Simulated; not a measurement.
# Lattice dynamics of GaP (model cell, started as rocksalt type)

Aim: the vibrations of GaP (model cell, started as rocksalt type), their spectra, and whether the structure is stable.

Main program and level: unnamed code; DFT PBEsol, scalar-relativistic, plane waves, PAW.

The structure was built from a prototype and need not be the compound's stable phase.

**1. The structure**

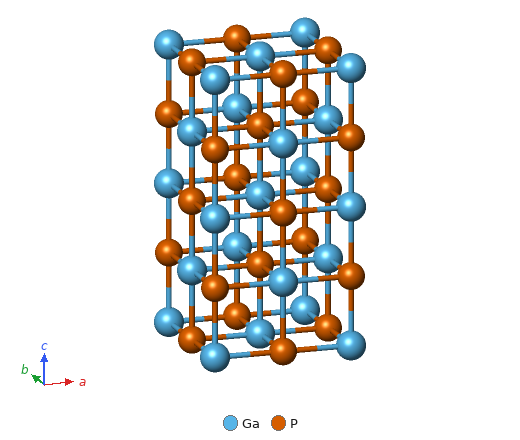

The cell as given, slightly off an axis (gallium blue, phosphorus orange). 1×1×2 cells are drawn. This picture shows the conventional cell, with its axes. Some periodic images of atoms are drawn too.

**2. Bringing the structure to rest**

Harmonic phonons are second derivatives at a point where the forces vanish, and they are wanted at zero stress, so atoms and cell are relaxed first.

input.yaml reads:

```yaml
crystal:
  lattice:
    - [0.0, 2.57, 2.57]
    - [2.57, 0.0, 2.57]
    - [2.57, 2.57, 0.0]
  atoms:
    - { symbol: Ga, position: [0.0, 0.0, 0.0] }
    - { symbol: P, position: [0.5, 0.5, 0.5] }
kpoints:
  mp_grid: { grid: [12, 12, 12] }
hamiltonian:
  xc: pbesol
scf:
  occupations: { method: gaussian, width: 0.1 }
output:
  forces: true
  stress: true
  eigenvalues: true
relax:
  adjacent_minimum: "off"
  f_tol: 0.005
  max_steps: 80
  cell: { stress_tol: 0.05 }
```

Started as:

```
dft run input.yaml --threads 4 --pin off --max-ram 7168MiB --backend cpu --events-out ev --progress --plain --runs-dir out
```

Numbers of over 12 decimals in the logs are rounded to 6 here.

Log:

```text
Engine: dft, aarch64-unknown-linux-gnu
Pseudopotentials: kind: paw
Pseudopotential: Ga, paw, valence charge 13, recommended cutoff 420 eV (normal), Ga.paw
Pseudopotential: P, paw, valence charge 5, recommended cutoff 420 eV (normal), P.paw
Functional definition: PBEsol
  exchange = pbesol_x
  correlation = pbesol_c
Crystal: 2 atoms, lattice volume = 33.949 Å³
Basis set: ecut = 420 eV, 645 PW (Γ), exchange–correlation on 50×50×50 points (8 copies of the dense FFT grid, shifted against one another)
Bands: 13, of which v1, the nominal top of the filled ones, is band 9 counted from 1 (8 counted from 0)
Symmetry: 48 space group operations
Space group: Fm-3m (ITA 225), of the structure as read, at distance tolerance 3.2e-5 Å
k-points: 72 of 1728
Non-local potential: Ga, projectors of the file, l = 0: 2, l = 1: 2, l = 2: 3, l = 3: 1
Non-local potential: P, projectors of the file, l = 0: 2, l = 1: 2, l = 2: 2
PAW form: soft (Blöchl's): semilocal exchange-correlation on the pseudo side does not see the compensation charge
PAW frozen core: Ga, regenerated for the run's functional, and the local potential with it (the file was generated under x = pbe(κ = 0.804, μ = 0.219515), c = pbe(β = 0.066725))
PAW frozen core: P, regenerated for the run's functional, and the local potential with it (the file was generated under x = pbe(κ = 0.804, μ = 0.219515), c = pbe(β = 0.066725))
PAW one-centre angular grid: Ga, 590 points (default); XC on 64 Gauss nodes
PAW one-centre angular grid: P, 110 points (default); XC on 64 Gauss nodes
Initial density: superposition of atomic densities (neutral atoms: chi_scale 0, normalization atom), corrected by the library's trained network
Initial wavefunctions: pseudopotential atomic-orbital guess
Functional: x = pbesol(κ = 0.804, μ = 0.123457), c = pbesol(β = 0.046)
SCF iter   1: F=—  HF=-4483.370713 eV  |F-HF|=—  |Δ(HF+E_count)|=         —  Δρ=6.62e-3  dr2=1.91e-2  ethr=1.77e-3  ⟨swp⟩=5.6  Hψ=5765  notcnv=0
preconditioner: auto → Kerker (q_TF=auto, 2.455 Å⁻¹)  [metal: Δε(μ)=0.023 eV  Ē_g=15.566 eV  σ=0.100 eV  W_gap=0.13  n_scr=14 (ndim 8)  ℏωp=27.0 eV  f_vac=0.000  D(μ)=1.12/eV (n_scr^D=8)]
SCF iter   2: F=—  HF=-4483.365475 eV  |F-HF|=—  |Δ(HF+E_count)|=   5.24e-3  Δρ=3.99e-3  dr2=6.02e-3  ethr=1.06e-4  ⟨swp⟩=1.1  Hψ=1521  notcnv=0
SCF iter   3: F=—  HF=-4483.364142 eV  |F-HF|=—  |Δ(HF+E_count)|=   1.33e-3  Δρ=1.65e-3  dr2=3.97e-4  ethr=3.35e-5  ⟨swp⟩=2.0  Hψ=1588  notcnv=0
SCF iter   4: F=—  HF=-4483.363702 eV  |F-HF|=—  |Δ(HF+E_count)|=   4.40e-4  Δρ=6.38e-4  dr2=6.26e-5  ethr=2.21e-6  ⟨swp⟩=2.2  Hψ=1449  notcnv=0
SCF iter   5: F=—  HF=-4483.363703 eV  |F-HF|=—  |Δ(HF+E_count)|=   1.40e-6  Δρ=2.11e-4  dr2=1.43e-5  ethr=3.48e-7  ⟨swp⟩=2.5  Hψ=1506  notcnv=0
SCF iter   6: F=—  HF=-4483.363700 eV  |F-HF|=—  |Δ(HF+E_count)|=   3.02e-6  Δρ=7.48e-5  dr2=1.60e-6  ethr=7.93e-8  ⟨swp⟩=2.1  Hψ=1365  notcnv=0
SCF iter   7: F=—  HF=-4483.363700 eV  |F-HF|=—  |Δ(HF+E_count)|=   1.91e-7  Δρ=3.02e-5  dr2=1.73e-7  ethr=8.87e-9  ⟨swp⟩=2.2  Hψ=1589  notcnv=0
SCF iter   8: F=-4483.363700 eV  HF=-4483.363700 eV  |F-HF|=2.78e-9  |Δ(HF+E_count)|=   1.12e-7  Δρ=2.62e-6  dr2=1.66e-9  ethr=5.56e-10  ⟨swp⟩=6.2  Hψ=4621  notcnv=0
SCF 1 converged in 8 iterations: F = -4483.363700 eV  dr2 = 1.66e-9
  greatest PAW one-centre occupation: 0.994 electrons in one spin orbital (limit 2), on the Ga atom at site 0 (counted from 0), in its partial waves of l = 2
relax step   1: F+E_penalty+E_count = -4483.36369979 eV  Δ(F+E_penalty+E_count) = +0.000e0 eV  max|allowed force component| = 2.120e-30 eV/Å  Δτ_max = 0.0000 Å  P = -2.709 GPa  Ω = 33.949 Å³  (8 SCF iters, dr2 threshold 1.00e-7 eV, accepted)
Crystal: 2 atoms, lattice volume = 33.077 Å³
Initial density: handed on by an earlier stage of this run
Initial wavefunctions: those handed on with the density
iter 1 solved again at ethr=2.56e-6 eV; its pass at ethr=3.10e-3 eV (dr2=4.61e-4 eV) is discarded
SCF iter   1: F=—  HF=-4483.372449 eV  |F-HF|=—  |Δ(HF+E_count)|=         —  Δρ=1.01e-3  dr2=4.63e-4  ethr=2.56e-6  ⟨swp⟩=2.0  Hψ=6564  notcnv=0
preconditioner: auto → none  [metal: Δε(μ)=0.017 eV  Ē_g=15.672 eV  σ=0.100 eV  W_gap=0.10  n_scr=8 (ndim 8)  ℏωp=27.4 eV  f_vac=0.000  D(μ)=1.31/eV (n_scr^D=14)]
SCF iter   2: F=—  HF=-4483.372342 eV  |F-HF|=—  |Δ(HF+E_count)|=   1.07e-4  Δρ=3.69e-4  dr2=3.56e-5  ethr=2.56e-6  ⟨swp⟩=2.0  Hψ=1242  notcnv=0
SCF iter   3: F=—  HF=-4483.372343 eV  |F-HF|=—  |Δ(HF+E_count)|=   8.15e-7  Δρ=2.01e-4  dr2=8.91e-6  ethr=1.98e-7  ⟨swp⟩=2.2  Hψ=1526  notcnv=0
SCF iter   4: F=—  HF=-4483.372345 eV  |F-HF|=—  |Δ(HF+E_count)|=   1.87e-6  Δρ=6.41e-5  dr2=8.79e-7  ethr=4.95e-8  ⟨swp⟩=2.0  Hψ=1324  notcnv=0
SCF iter   5: F=-4483.372345 eV  HF=-4483.372345 eV  |F-HF|=4.81e-9  |Δ(HF+E_count)|=   2.10e-7  Δρ=6.79e-6  dr2=8.07e-9  ethr=1.11e-9  ⟨swp⟩=6.6  Hψ=4671  notcnv=0
SCF 2 converged in 5 iterations: F = -4483.372345 eV  dr2 = 8.07e-9
relax step   2: F+E_penalty+E_count = -4483.37234484 eV  Δ(F+E_penalty+E_count) = -8.645e-3 eV  max|allowed force component| = 1.183e-30 eV/Å  Δτ_max = 0.0000 Å  P = -0.318 GPa  Ω = 33.077 Å³  energy of the carried Pulay correction = +2.481e-4 eV  (5 SCF iters, dr2 threshold 2.00e-7 eV, accepted)
Crystal: 2 atoms, lattice volume = 32.965 Å³
iter 1 solved again at ethr=4.79e-8 eV; its pass at ethr=3.10e-3 eV (dr2=8.62e-6 eV) is discarded
SCF iter   1: F=—  HF=-4483.372486 eV  |F-HF|=—  |Δ(HF+E_count)|=         —  Δρ=1.39e-4  dr2=8.73e-6  ethr=4.79e-8  ⟨swp⟩=2.6  Hψ=6186  notcnv=0
preconditioner: auto → none  [metal: Δε(μ)=0.016 eV  Ē_g=15.699 eV  σ=0.100 eV  W_gap=0.09  n_scr=8 (ndim 8)  ℏωp=27.4 eV  f_vac=0.000  D(μ)=1.29/eV (n_scr^D=14)]
SCF iter   2: F=—  HF=-4483.372484 eV  |F-HF|=—  |Δ(HF+E_count)|=   2.26e-6  Δρ=5.09e-5  dr2=6.61e-7  ethr=4.79e-8  ⟨swp⟩=2.0  Hψ=1193  notcnv=0
SCF iter   3: F=-4483.372484 eV  HF=-4483.372484 eV  |F-HF|=1.15e-8  |Δ(HF+E_count)|=   4.94e-8  Δρ=2.70e-5  dr2=1.63e-7  ethr=1.11e-9  ⟨swp⟩=6.3  Hψ=4600  notcnv=0
SCF 3 converged in 3 iterations: F = -4483.372484 eV  dr2 = 1.63e-7
relax step   3: F+E_penalty+E_count = -4483.37248386 eV  Δ(F+E_penalty+E_count) = -1.390e-4 eV  max|allowed force component| = 2.761e-30 eV/Å  Δτ_max = 0.0000 Å  P = +0.017 GPa  Ω = 32.965 Å³  energy of the carried Pulay correction = +2.807e-4 eV  (3 SCF iters, dr2 threshold 2.00e-7 eV, accepted)
Initial wavefunctions: pseudopotential atomic-orbital guess (no wavefunctions were taken with the density)
iter 1 solved again at ethr=9.21e-7 eV; its pass at ethr=3.10e-3 eV (dr2=1.66e-4 eV) is discarded
SCF iter   1: F=—  HF=-4483.372212 eV  |F-HF|=—  |Δ(HF+E_count)|=         —  Δρ=4.86e-5  dr2=3.81e-7  ethr=9.21e-7  ⟨swp⟩=2.5  Hψ=7990  notcnv=0
eigensolver tolerance schedule: the retry pair's looser diagonalisation over-reported the residual by 434.47 of it (diagonalisation noise at 0.15 of the residual, at the tolerance the schedule requests for it); recorded, not acted on — ethr = c·dr2/N_el stays at c = 1.0e-1
preconditioner: auto → none  [metal: Δε(μ)=0.016 eV  Ē_g=15.700 eV  σ=0.100 eV  W_gap=0.09  n_scr=8 (ndim 8)  ℏωp=27.4 eV  f_vac=0.000  D(μ)=1.29/eV (n_scr^D=14)]
SCF iter   2: F=—  HF=-4483.372208 eV  |F-HF|=—  |Δ(HF+E_count)|=   3.33e-6  Δρ=2.95e-5  dr2=1.31e-7  ethr=2.12e-9  ⟨swp⟩=2.1  Hψ=1583  notcnv=0
SCF iter   3: F=—  HF=-4483.372208 eV  |F-HF|=—  |Δ(HF+E_count)|=   4.15e-8  Δρ=4.87e-6  dr2=5.46e-9  ethr=7.28e-10  ⟨swp⟩=2.9  Hψ=1684  notcnv=0
SCF iter   4: F=—  HF=-4483.372208 eV  |F-HF|=—  |Δ(HF+E_count)|=   8.47e-9  Δρ=1.50e-6  dr2=6.29e-10  ethr=3.04e-11  ⟨swp⟩=2.0  Hψ=1617  notcnv=0
SCF iter   5: F=—  HF=-4483.372208 eV  |F-HF|=—  |Δ(HF+E_count)|=  2.37e-10  Δρ=3.76e-7  dr2=3.05e-11  ethr=3.49e-12  ⟨swp⟩=2.0  Hψ=1594  notcnv=0
SCF iter   6: F=-4483.372208 eV  HF=-4483.372208 eV  |F-HF|=9.09e-13  |Δ(HF+E_count)|=  1.27e-11  Δρ=5.82e-8  dr2=6.22e-13  ethr=1.00e-12  ⟨swp⟩=7.1  Hψ=4715  notcnv=0
SCF 4 converged in 6 iterations: F = -4483.372208 eV  dr2 = 6.22e-13
relax step   4: F+E_penalty+E_count = -4483.37220849 eV  Δ(F+E_penalty+E_count) = +2.754e-4 eV  max|allowed force component| = 8.957e-31 eV/Å  Δτ_max = 0.0000 Å  P = +0.014 GPa  Ω = 32.965 Å³  stress off target by 1.39e-2 GPa  SCF on the basis re-selected at this cell (its energy is not comparable with the rows above)  (6 SCF iters)
basis re-selected at this cell: Δ(F+E_penalty+E_count) = +2.754e-4 eV, ΔP = -0.003 GPa vs the last step (what re-selecting the basis moved, of the pressure what is left beyond the Pulay correction that the steps carried, after the strain that the cell walked since its last selection, with what the two solves' SCF thresholds leave and, on support functions, any second-order correction that the steps lacked; it is no m [...]
SCF converged after 6 iterations
Free energy (F): -4483.372208 eV
Harris-Foulkes:  -4483.372208 eV  (|F-HF|=9.09e-13)
Internal energy: -4483.365759 eV  (E = F + TS)
E sigma→0 (E₀):  -4483.368984 eV
Entropy (-TS):   -0.006450 eV (-3.225 meV/atom)
Fermi energy:    9.724414 eV
--- Per-component energies (eV) ---
  E_band       = -13.065388
  E_kinetic    = 186.177670
  E_local      = -1955.662016  (includes V_loc(G=0)·N_el)
  E_nonlocal   = 459.989369
  E_hartree    = 917.276637
  E_xc         = -129.960994
  E_vxc        = -119.393692  (∫ρ·V_xc dr)
  E_paw        = -2503.510214  (= ΣΔE_a)
  E_vpaw       = -418.729848  (= ΣTr[D̂ρ^β])
  E_aug_tail   = -0.000102  (compensation charges beyond the density's cutoff)
  E_ewald      = -1458.585183
  E_core_change = 0.909074  (= ΣΔE_core)
  E_smearing   = -0.006450  (= −TS)
  E_closure    = -0.000000  (closes the sum)
  Σ components = -4483.372208   (vs F -4483.372208, Δ=0.00e0)
--- Forces (eV/Å), atoms counted from 1 ---
  atom   1  Ga    -0.00000000     0.00000000     0.00000000
  atom   2  P      0.00000000    -0.00000000     0.00000000
  max |Σ_I F_I| component: 1.63e-30 eV/Å
--- Stress (GPa, compression-positive) ---
        0.013887      -0.000000      -0.000000
       -0.000000       0.013887      -0.000000
       -0.000000      -0.000000       0.013887
  P = ⅓ Tr σ = 0.0139 GPa (0.139 kbar)
--- Band table (eV; the first three rows and the last of 72) ---
  k-point 0: bands = [... 5 lower, -3.7833, 9.7654, 9.7654, 9.7654, 11.5917, 16.7527, 16.7527, 16.7527]
  k-point 1: bands = [... 5 lower, -3.6749, 8.7284, 9.7532, 9.7532, 12.3579, 16.4519, 16.7878, 16.7878]
  k-point 2: bands = [... 5 lower, -3.3511, 7.0410, 9.7345, 9.7345, 13.1172, 15.7807, 15.7807, 16.1201]
  k-point 71: bands = [... 5 lower, 0.6003, 3.9033, 4.8855, 4.8855, 12.4773, 14.4153, 17.2044, 17.2044]
--- Relaxed structure (3 steps of the walk, 3 accepted, 1 SCFs on fresh bases) ---
  F+E_penalty+E_count = -4483.37220849 eV   max|allowed force component| = 8.957e-31 eV/Å   (the final SCF, on the basis selected at the relaxed cell)
  cell:  # Å, volume = 32.9646 Å³
    - [0, 2.544912, 2.544912]
    - [2.544912, 0, 2.544912]
    - [2.544912, 2.544912, 0]
  atoms:
    - { symbol: Ga, position: [0, 0, 0] }
    - { symbol: P, position: [0.5, 0.5, 0.5] }
```

Wall time 2.3 s (4 threads of Arm Neoverse V2, shared host); peak memory 0.34 GiB.

The steps of the relaxation:

| step | energy less that of the first step (eV) | largest force component (eV/Å) | pressure (GPa) | volume (Å³) |
| --- | --- | --- | --- | --- |
| 1 | 0.0000 | 0.0000 | -2.71 | 33.95 |
| 2 | -0.0086 | 0.0000 | -0.32 | 33.08 |
| 3 | -0.0088 | 0.0000 | 0.02 | 32.96 |
| 4* | -0.0085 | 0.0000 | 0.01 | 32.96 |

Relaxation steps marked * repeat the geometry before them on a plane-wave basis chosen anew for their cell, so energy and pressure can jump there.

Forces are held to the 48 operations that the run works with; a distortion that breaks them can't arise in this run.

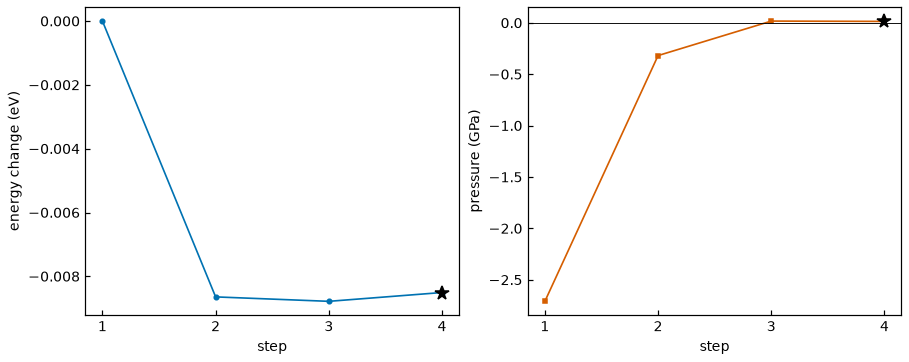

Energy and pressure along the relaxation. Stars mark steps on a basis chosen anew.

| conventional cell, symmetrised | before | after | change |
| --- | --- | --- | --- |
| a (Å) | 5.140 | 5.090 | -1.0 % |
| b (Å) | 5.140 | 5.090 | -1.0 % |
| c (Å) | 5.140 | 5.090 | -1.0 % |
| volume (Å³/atom) | 16.97 | 16.48 | -2.9 % |

Final coordinates:

```cif
data_structure
_symmetry_space_group_name_H-M 'P 1'
_symmetry_Int_Tables_number 1
_cell_length_a 3.5990
_cell_length_b 3.5990
_cell_length_c 3.5990
_cell_angle_alpha 60.000
_cell_angle_beta 60.000
_cell_angle_gamma 60.000
_cell_volume 32.96
loop_
_atom_site_label
_atom_site_type_symbol
_atom_site_fract_x
_atom_site_fract_y
_atom_site_fract_z
_atom_site_occupancy
Ga1 Ga 0.00000 0.00000 0.00000 1
P2 P 0.50000 0.50000 0.50000 1
```

This step gave:

```yaml
pressure: 0.01389 GPa
volume_per_atom: 16.48 Å³
gap_on_the_k_mesh: 0 eV
```

In this step the volume went from 16.97 to 16.48 Å³/atom.

**3. Tight relaxation**

Phonons need a cell at rest on their own settings, so the relaxation is repeated with tight tolerances on forces and stress, using the mesh and the filling of the phonon run that follows.

input.yaml, the sections that differ from step 2:

```yaml
crystal:
  lattice:
    - [0.0, 2.544912232, 2.544912232]
    - [2.544912232, 0.0, 2.544912232]
    - [2.544912232, 2.544912232, 0.0]
  atoms:
    - { symbol: Ga, position: [0.0, 0.0, 0.0] }
    - { symbol: P, position: [0.5, 0.5, 0.5] }
scf:
  occupations: { method: methfessel_paxton, width: 0.15 }
relax:
  adjacent_minimum: "off"
  f_tol: 0.001
  max_steps: 60
  cell: { stress_tol: 0.01 }
# kpoints, hamiltonian, output: as in step 2
```

Log:

```text
[...]
Crystal: 2 atoms, lattice volume = 32.965 Å³
Basis set: ecut = 420 eV, 645 PW (Γ), exchange–correlation on 50×50×50 points (8 copies of the dense FFT grid, shifted against one another)
Bands: 13, of which v1, the nominal top of the filled ones, is band 9 counted from 1 (8 counted from 0)
Symmetry: 48 space group operations
[...]
k-points: 72 of 1728
[...]
k-point 71: bands = [... 5 lower, 0.5995, 3.9034, 4.8852, 4.8852, 12.4768, 14.4153, 17.2041, 17.2041]
--- Relaxed structure (1 steps of the walk, 1 accepted, 1 SCFs on fresh bases) ---
[...]
cell:  # Å, volume = 32.9646 Å³
    - [0.0, 2.544912232, 2.544912232]
    - [2.544912232, 0.0, 2.544912232]
    - [2.544912232, 2.544912232, 0.0]
  atoms:
    - { symbol: Ga, position: [0.0, 0.0, 0.0] }
    - { symbol: P, position: [0.5, 0.5, 0.5] }
[key lines of the parts left out:]
SCF converged after 6 iterations
Free energy (F): -4483.369160 eV
Fermi energy:    9.719395 eV
P = ⅓ Tr σ = -0.0018 GPa (-0.018 kbar)
```

Elapsed: 1.3 s, on 4 threads; peak memory 0.33 GiB.

Little changed from the start: no atom moved by 0.005 Å and no cell edge by 0.1 %.

Numbers from this step:

```yaml
pressure: -0.001774 GPa
```

The forces vanish by symmetry and the pressure is -0.002 GPa, within the tolerances set. The cell now holds 16.48 Å³/atom.

**4. Modes at Γ**

The zone centre comes first: it holds the modes that light can see, as far as symmetry allows. No field response is asked, since the mesh shows no gap.

Edit input.yaml of step 3 so:

```diff
@@ -15,9 +15,4 @@
 output:
-  forces: true
-  stress: true
   eigenvalues: true
-relax:
-  adjacent_minimum: "off"
-  f_tol: 0.001
-  max_steps: 60
-  cell: { stress_tol: 0.01 }
+phonons:
+  method: dfpt
```

Log:

```text
[...]
Crystal: 2 atoms, lattice volume = 32.965 Å³
Basis set: ecut = 420 eV, 645 PW (Γ), exchange–correlation on 50×50×50 points (8 copies of the dense FFT grid, shifted against one another)
Bands: 13, of which v1, the nominal top of the filled ones, is band 9 counted from 1 (8 counted from 0)
Symmetry: 48 space group operations
k-points: 163 of 1728 (irreducible under 8 space group operations, time reversal used)
[...]
SCF iter   1: F=—  HF=-4483.376016 eV  |F-HF|=—  |Δ(HF+E_count)|=         —  Δρ=6.82e-3  dr2=1.85e-2  ethr=1.77e-3  ⟨swp⟩=5.3  Hψ=12885  notcnv=0
[...]
SCF iter   9: F=-4483.369160 eV  HF=-4483.369160 eV  |F-HF|=5.46e-12  |Δ(HF+E_count)|=  2.15e-10  S|Δr|=    0.00e0  Δρ=1.37e-7  dr2=3.32e-12  ethr=1.00e-12  ⟨swp⟩=7.1  Hψ=14242  notcnv=0
SCF 1 converged in 9 iterations: F = -4483.369160 eV  dr2 = 3.32e-12
[...]
DFPT response loops at Γ: preconditioner auto → Kerker (q_TF=auto, 2.467 Å⁻¹) (partly filled bands, converged f_vac=0.000); β = 1.00, the filter's whole step (`scf.mixing.beta` (0.50) is not read by the response loops under this deck's `scf.mixing.preconditioner`; to damp them name `kerker` or `kerker_dos`, under which they read `scf.mixing.beta`, and type it under 1.00, their step now; both keys bind the ground state too); Broyden in place of MSR1
SCF converged after 9 iterations
[...]
Free energy (F): -4483.369160 eV
[...]
Internal energy: -4483.368406 eV  (E = F + TS)
E sigma→0 (E₀):  -4483.368972 eV
Entropy (-TS):   -0.000754 eV (-0.377 meV/atom)
Fermi energy:    9.719396 eV
[...]
--- Band table (eV; the first three rows and the last of 163) ---
  k-point 0: bands = [... 5 lower, -3.7837, 9.7648, 9.7648, 9.7648, 11.5913, 16.7525, 16.7525, 16.7525]
  k-point 1: bands = [... 5 lower, -3.6753, 8.7279, 9.7525, 9.7525, 12.3575, 16.4517, 16.7876, 16.7876]
  k-point 2: bands = [... 5 lower, -3.3515, 7.0406, 9.7339, 9.7339, 13.1168, 15.7806, 15.7806, 16.1197]
  k-point 162: bands = [... 5 lower, 0.5995, 3.9034, 4.8852, 4.8852, 12.4768, 14.4153, 17.2041, 17.2041]
--- Phonons (Γ-DFPT): 2 representative perturbations + reference, on 163 of 1728 k-points (Σ response iterations 6) ---
  k mesh reduced under 8 symmetry operations, with k and −k counted as one. Each operation leaves every solved perturbation unchanged. A smaller set is not used because it would not reduce the number of displacements times k-points to solve
  ASR residual: 4.946e-5 → 0.000e0 eV/Å²; symmetrization residual: 7.964e-7 eV/Å²
  ASR residual per site (eV/Å²): 3.21e-5 4.95e-5
  Γ frequencies (cm⁻¹): 0.00 0.00 0.00 170.39 170.39 170.39
  non-analytic LO–TO correction: not included (Born effective charges unavailable; polar crystals: no LO–TO splitting at Γ)
```

Run time: 5.4 s. Hardware: 4 threads; peak memory 0.51 GiB; 19 s of CPU time.

In the SCF lines HF is the Harris–Foulkes energy and dr2 the Hartree energy of the density residual, in eV; the loop may stop once dr2 is under the threshold and the program's other checks hold. Hψ counts applications of the Hamiltonian.

Numbers from this step:

* sum-rule residual before enforcement: 4.95e-5 eV/Å²
* point group: m-3m
* highest optical mode at the zone centre (no LO-TO term): 170.4 cm⁻¹
* lowest optical zone-centre mode: 170.4 cm⁻¹

Patterns of degenerate modes are one choice out of their space. The modes at Γ (shares of kinetic energy by element, %):

| mode | frequency (cm⁻¹) | symmetry | Ga % | P % |
| --- | --- | --- | --- | --- |
| 1 | 0.0 | acoustic | 69 | 31 |
| 2 | 0.0 | acoustic | 69 | 31 |
| 3 | 0.0 | acoustic | 69 | 31 |
| 4 | 170.4 | T1u | 31 | 69 |
| 5 | 170.4 | T1u | 31 | 69 |
| 6 | 170.4 | T1u | 31 | 69 |

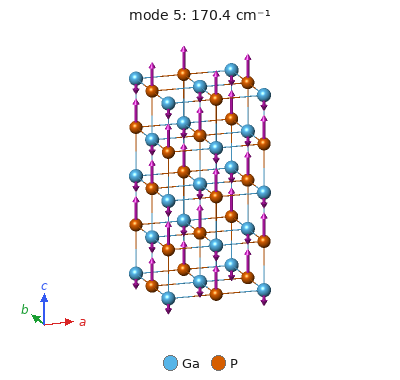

Displacement patterns of mode 5 at Γ; arrows are exaggerated. 1×1×2 conventional cells are drawn. Some periodic images of atoms are drawn too.

Before it was imposed, the acoustic sum rule was missed by 4.9e-5 eV/Å². Small misses are needed for a sound result but don't prove that mesh and cutoff are converged. The lowest optical mode is real, 170 cm⁻¹.

(Part 1 of 2 ends here.)

[Logs are printed without paths, hosts, clocks, repeated set-up lines and the standing remarks that a program may print on its own settings, such as how far it seeks lower states.]

[Hosts, paths, dates, database ids (printed as entryN), source tags and the programs' standing remarks are cut or masked in the printed files.]
